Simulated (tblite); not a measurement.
Energy and gradient calculation, with input and output: Si$_{2}$NH$_{4}$F$_{3}$

Si$_{2}$NH$_{4}$F$_{3}$, multiplicity 3, SMILES F[SiH2]N[SiH](F)F, computed with GFN1-xTB, R-SCC (tblite 0.8.0).

The geometry is that of the parent species in another charge or spin state. The geometry comes from this level: PBE0-D4/def2-TZVP.

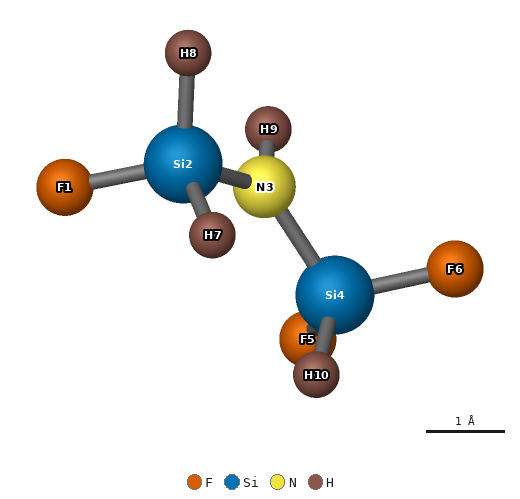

The structure as given in the input (ball-and-stick view, seen at a tilt; atoms are numbered from 1 in the order of the input). Bond lengths as drawn: F–Si 1.58 to 1.60 Å, H–N 1.01 Å, H–Si 1.47 to 1.48 Å and N–Si 1.70 to 1.72 Å.

### The input (run.py)
```python
# GFN1-xTB energy and gradient with ASE
import json
import numpy as np
from ase import Atoms
from ase.units import Bohr
from tblite.ase import TBLite
from ase.units import kcal, mol as mol_
from ase.units import Debye

system = Atoms(["F", "Si", "N", "Si", "F", "F", "H", "H", "H", "H"], positions=Bohr * np.array([
    [-1.312415, -4.640789, 1.083380],
    [-1.974386, -2.136335, -0.465062],
    [0.647987, -0.287427, -0.931824],
    [1.637448, 2.236680, 0.789339],
    [4.434053, 1.820940, 1.777854],
    [1.789760, 4.697103, -0.914249],
    [-3.806475, -0.675955, 1.052955],
    [-2.968193, -2.977830, -2.935312],
    [1.786736, -0.816929, -2.376142],
    [-0.077290, 2.683978, 2.924162],
]))
start = system.get_positions()

system.calc = TBLite(method="GFN1-xTB", multiplicity=3, accuracy=0.1)
print(f"Potential energy: {system.get_potential_energy() / (kcal / mol_):.6f} kcal/mol")
print(f"Dipole: {np.linalg.norm(system.get_dipole_moment()) / Debye:.4f} D")
print("Charges:", np.round(system.get_charges(), 4))
print("Forces (eV/angstrom):")
for a, F in zip(system, system.get_forces()):
    print(f"{a.symbol:<2} {F[0]:11.6f} {F[1]:11.6f} {F[2]:11.6f}")
json.dump(dict(energy=system.get_potential_energy(), forces=system.get_forces().tolist(), dipole=system.get_dipole_moment().tolist(), charges=system.get_charges().tolist(),
               symbols=system.get_chemical_symbols(), start=start.tolist(), final=system.positions.tolist()), open("results.json", "w"))
```

Machine: 1 thread of Intel Xeon @ 2.50GHz (Skylake/Cascade Lake), 189 GiB of memory available, shared host.

Launch command:
```bash
python run.py
```

### Log
```
------------------------------------------------------------
  cycle        total energy    energy error   density error
------------------------------------------------------------
      1     -24.29701236952  -2.4409136E+01   6.3132857E-01
      2     -24.43964475936  -1.4263239E-01   3.4378251E-01
      3     -24.24734580173   1.9229896E-01   3.0986945E-01
      4     -24.43400800952  -1.8666221E-01   1.5678935E-01
      5     -24.51151098992  -7.7502980E-02   5.7405751E-02
      6     -24.51641155571  -4.9005658E-03   5.6642361E-02
      7     -24.48406905094   3.2342505E-02   1.2205931E-01
      8     -24.50498579949  -2.0916749E-02   7.4842743E-02
      9     -24.52283097742  -1.7845178E-02   8.8314852E-03
     10     -24.52133985180   1.4911256E-03   2.2878526E-02
     11     -24.52290814473  -1.5682929E-03   5.6294133E-03
     12     -24.52301453128  -1.0638655E-04   2.0663432E-03
     13     -24.52302779994  -1.3268666E-05   2.0245578E-04
     14     -24.52302432111   3.4788352E-06   1.0067651E-03
     15     -24.52302786711  -3.5460024E-06   1.3573560E-04
     16     -24.52302792281  -5.5701015E-08   3.0092591E-05
     17     -24.52302792512  -2.3117828E-09   1.0051996E-05
     18     -24.52302792553  -4.0435211E-10   5.0593985E-07
------------------------------------------------------------

 total:                                   0.027 sec
Potential energy: -15388.432352 kcal/mol
Dipole: 1.6042 D
Charges: [-0.2449  0.261  -0.2177  0.5558 -0.2193 -0.2277 -0.0182  0.0107  0.1275
 -0.0273]
Forces (eV/angstrom):
F    -0.219485   -0.673676    0.475999
Si   -2.458787   -1.260804   -0.678704
N     1.067100    0.522049   -1.212892
Si    0.028577    1.358097    1.530359
F     0.146975   -0.043325    0.269835
F    -0.192769    0.405448   -0.051941
H     0.398432   -0.314940    0.123334
H     0.276548    0.264310    0.389440
H     0.257532   -0.508579   -0.309308
H     0.695876    0.251420   -0.536122
```

### Key numbers

```tsv
quantity	value
outcome	converged
total energy	−24.523028 hartree
largest force	2.845 eV/Å
dipole moment	1.60 D
peak memory	0.067 GiB
```

### Remarks

The record of the run, not the program, notes: no spin polarisation.

Cost: the tblite run behind this (10 atoms in its input) needed 0.4 s on one thread of Intel Xeon at 2.5 GHz (Skylake/Cascade Lake). The machine was shared, so the time is rough.
